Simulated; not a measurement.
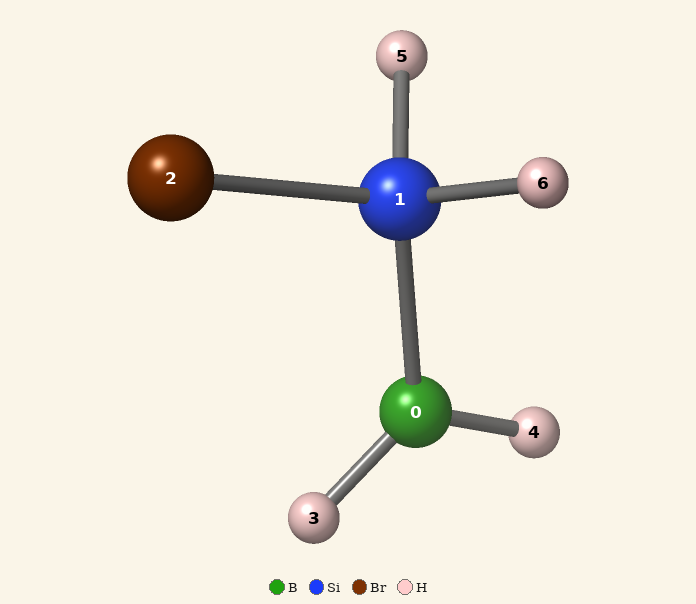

The structure as it stands in the input. Atoms are numbered from 0, in the order of the input.

Input file:

```yaml
crystal:
  periodic: [false, false, false]
  atoms:
    - {symbol: B, position_ang: [-0.998019, 0.119913, -0.732117]}
    - {symbol: Si, position_ang: [0.637224, 0.041457, 0.423948]}
    - {symbol: Br, position_ang: [1.126251, -2.014006, 1.140792]}
    - {symbol: H, position_ang: [-1.643468, -0.839363, -1.025137]}
    - {symbol: H, position_ang: [-1.339145, 1.188093, -1.149729]}
    - {symbol: H, position_ang: [0.459226, 0.897329, 1.627841]}
    - {symbol: H, position_ang: [1.819133, 0.538579, -0.331198]}
basis:
  gaussian: {orbitals: "6-31G*"}
hamiltonian: {xc: {name: r2SCAN}, dispersion: d3bj}
md: {timestep: 1 fs, n_steps: 50, ensemble: nve, temperature: 1500, initial_velocities: maxwell_boltzmann, seed: 270}
```

It was started with:

```sh
dft run in.yaml --threads 2 --pin off --events-out ev --progress --plain --max-ram 4352MiB
```

Result (its end):

```
mean field -78654.32548408 eV, -2890.4931477234 hartree, gradient 8.6e-6 eV, S^2 0.000000; 1 other end points of the search recorded, 0 dependent functions left out
the calculation of the forces begins
reference -78654.32549293 eV, -2890.4931480486 hartree; 29, 29 occupied and 48, 48 virtual orbitals, 881 factors
md step    50: t =    50.00 fs  T =   851.3 K  F+E_penalty+E_count = -78654.36518751 eV  E_kin = 0.550211 eV  conserved = -78653.81497669 eV  (25 SCF iters, 3 dispersion substeps)
Total energy: -78654.36519636 eV, -2890.4946071226 hartree
Atom 0 at    -0.965286    -0.108106    -0.634049 Å, force     0.804941     1.117950     1.391398 eV/Å
Atom 1 at     0.722370     0.197189     0.430174 Å, force     1.635587    -0.881299    -0.683584 eV/Å
Atom 2 at     1.082065    -2.027667     1.126033 Å, force    -0.221980     0.921638    -0.309156 eV/Å
Atom 3 at    -0.815781    -0.839691    -1.462530 Å, force     0.598413    -1.692473    -1.754783 eV/Å
Atom 4 at    -2.032231     0.314401    -0.603853 Å, force    -1.114520     0.704443     0.532907 eV/Å
Atom 5 at     0.962248     0.962695     1.686699 Å, force    -0.326387     0.116658    -0.161626 eV/Å
Atom 6 at     1.960710     0.536467    -0.553775 Å, force    -1.376054    -0.286917     0.984844 eV/Å
Dipole moment:    -0.223497     0.453892    -0.182735 e Å
```

The calculation finished and met its thresholds.

Time and hardware: the calculation behind this (7 atoms in its input) took 1.9 min on 2 threads of Arm Neoverse V2. The host was shared, and the program was a development build.
